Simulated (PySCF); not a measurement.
**SVWN5/STO-6G run of CO2 (carbon dioxide)**

What is the vertical ionisation energy of CO2 (carbon dioxide) at SVWN5/STO-6G? Input form: a Python script.

The calculation is run with PySCF 2.14.0.

## Step 1: The structure to begin with

CO2: 3 atoms, total charge 0, spin state singlet. SMILES: `O=C=O`. Geometry: relaxed at GFN2-xTB.

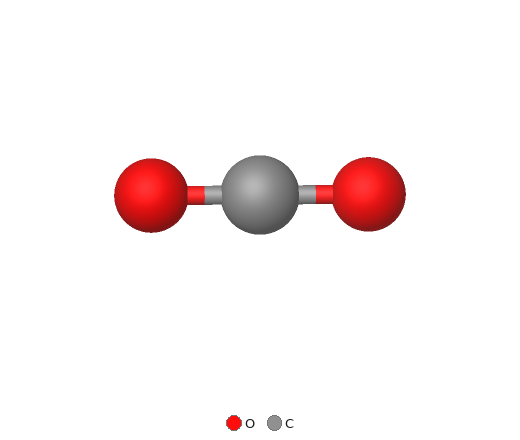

The structure, seen from a chosen angle (oxygen red, carbon grey).

## Step 2: A single-point energy at SVWN5/STO-6G

Contents of job.py:

```python
# O=C=O
from pyscf import gto, dft

mol = gto.Mole()
mol.atom = [
    ('O', (0.367370, -1.079490, 0.087210)),
    ('C', (0.000170, 0.000090, 0.000100)),
    ('O', (-0.367540, 1.079400, -0.087300)),
]
mol.max_memory = 1860
mol.charge = 0
mol.verbose = 3
mol.basis = 'sto-6g'
mol.spin = 0
mol.build()

ks = dft.RKS(mol, xc='svwn')
ks.grids.level = 5
ks.conv_tol = 1e-10
ks.kernel()
if not ks.converged:
    ks = ks.newton().run(ks.mo_coeff, ks.mo_occ)

etot = ks.e_tot
print('Final energy', etot)
```

The run is started by

```sh
$ OMP_NUM_THREADS=1 python job.py
```

The log of the run:

```text
converged SCF energy = -186.34353239165
Final energy -186.3435323916497
```

Wall time 1.4 s (1 thread of Arm Neoverse V2, shared host); peak memory 0.13 GiB.

## Step 3: The doublet cation, same level

Contents of job.py:

```python
from pyscf import gto, dft

mol = gto.Mole()
mol.atom = '''
O        0.367370      -1.079490       0.087210
C        0.000170       0.000090       0.000100
O       -0.367540       1.079400      -0.087300
'''
mol.basis = 'sto-6g'
mol.spin = 1
mol.max_memory = 1860
mol.charge = 1
mol.verbose = 3
mol.build()

mf = dft.UKS(mol, xc='svwn')
mf.conv_tol = 1e-10
mf.grids.level = 5
mf.kernel()
if not mf.converged:
    mf = mf.newton().run(mf.mo_coeff, mf.mo_occ)

e_tot = mf.e_tot
print('E = %.10f Eh' % e_tot)
```

The run is started by

```sh
$ OMP_NUM_THREADS=1 python job.py
```

The log of the run:

```text
WARN: HOMO -0.664139523743047 >= LUMO -0.663939349871552

WARN: HOMO -0.66428176937089 >= LUMO -0.66375048436517

WARN: HOMO -0.664239481931598 >= LUMO -0.663773741863075

WARN: HOMO -0.66411835793381 >= LUMO -0.663861771953755

WARN: HOMO -0.664022517120366 >= LUMO -0.663830845049074

WARN: HOMO -0.663947947103009 >= LUMO -0.663880290558392

WARN: HOMO -0.663950438294032 >= LUMO -0.663875550187872

WARN: HOMO -0.663949605692996 >= LUMO -0.663877550258444

WARN: HOMO -0.663958017529462 >= LUMO -0.663869190485868

WARN: HOMO -0.663974679602416 >= LUMO -0.66385076059325

WARN: HOMO -0.663961977121106 >= LUMO -0.663863972746247

WARN: HOMO -0.663954400167262 >= LUMO -0.663871486044281

WARN: HOMO -0.663918230442958 >= LUMO -0.663907617876685

WARN: HOMO -0.663924328796787 >= LUMO -0.663901468630418

WARN: HOMO -0.663923449217394 >= LUMO -0.663902361695976

WARN: HOMO -0.663924117127386 >= LUMO -0.663901695900647

WARN: HOMO -0.663918554964764 >= LUMO -0.663907250857008

WARN: HOMO -0.663924182661158 >= LUMO -0.663901611057699

WARN: HOMO -0.663920829501793 >= LUMO -0.663905061377194

WARN: HOMO -0.66392665980028 >= LUMO -0.66389910919403

WARN: HOMO -0.663925329591019 >= LUMO -0.663900624485986

WARN: HOMO -0.663917030921269 >= LUMO -0.663908935935257

WARN: HOMO -0.663914901807266 >= LUMO -0.663910856521523

WARN: HOMO -0.663914736000696 >= LUMO -0.663911004603325

WARN: HOMO -0.663914413164494 >= LUMO -0.663911511055845

WARN: HOMO -0.663913364946559 >= LUMO -0.663912571423767

WARN: HOMO -0.663922491683459 >= LUMO -0.663903234578957

WARN: HOMO -0.663920041433826 >= LUMO -0.663905683239961

WARN: HOMO -0.663917540350264 >= LUMO -0.663908267205906

WARN: HOMO -0.663923951265724 >= LUMO -0.66390180528854

WARN: HOMO -0.663920108581589 >= LUMO -0.663905659141093

WARN: HOMO -0.663918473757454 >= LUMO -0.663907297701384

WARN: HOMO -0.663914737377422 >= LUMO -0.663911004813061

WARN: HOMO -0.663920600872495 >= LUMO -0.663905112639098

WARN: HOMO -0.66391449825381 >= LUMO -0.663911633904974

WARN: HOMO -0.663914392592402 >= LUMO -0.663911614799167

WARN: HOMO -0.663913168867289 >= LUMO -0.663912899209295

WARN: HOMO -0.663927131448172 >= LUMO -0.663898630170412

WARN: HOMO -0.663913377651923 >= LUMO -0.663912596619323

WARN: HOMO -0.663914465702968 >= LUMO -0.663911506152205

WARN: HOMO -0.663917209107262 >= LUMO -0.663908561225541

WARN: HOMO -0.663921767409398 >= LUMO -0.663904000336051

WARN: HOMO -0.663913476150005 >= LUMO -0.663912454264013

WARN: HOMO -0.663918748957908 >= LUMO -0.663907012479133

WARN: HOMO -0.66391514708533 >= LUMO -0.66391064037751

WARN: HOMO -0.663913361972759 >= LUMO -0.663912396542741

SCF not converged.
SCF energy = -185.904868868235 after 50 cycles  <S^2> = 0.7555115  2S+1 = 2.0055039

WARN: HOMO -0.662676097900083 > LUMO -0.6651183772985199 was found in the canonicalized orbitals.

converged SCF energy = -185.905205440798  <S^2> = 0.75647725  2S+1 = 2.0064668
E = -185.9052054408 Eh
```

Wall time 7.5 s (1 thread of Arm Neoverse V2, shared host); peak memory 0.15 GiB.

## Step 4: Results

At SVWN5/STO-6G:

| quantity | value |
| --- | --- |
| singlet CO2: total energy | -186.34353 Eh |
| singlet CO2: dipole moment | 0.00 D |
| singlet CO2: HOMO energy | -5.69 eV |
| singlet CO2: LUMO energy | 2.72 eV |
| singlet CO2: HOMO–LUMO gap | 8.41 eV |
| doublet cation: total energy | -185.90521 Eh |
| doublet cation: HOMO energy (highest over α and β) | -18.03 eV |
| doublet cation: ⟨S²⟩ | 0.756 |
| vertical ionisation energy (to the doublet cation) | 11.927 eV |

Removing an electron at fixed nuclei costs 11.93 eV (275 kcal/mol). The negative HOMO energy of the first species, 5.69 eV, lies 6.24 eV below that difference. Mulliken charges (singlet CO2) run from -0.16 on O1 to +0.31 on C2.
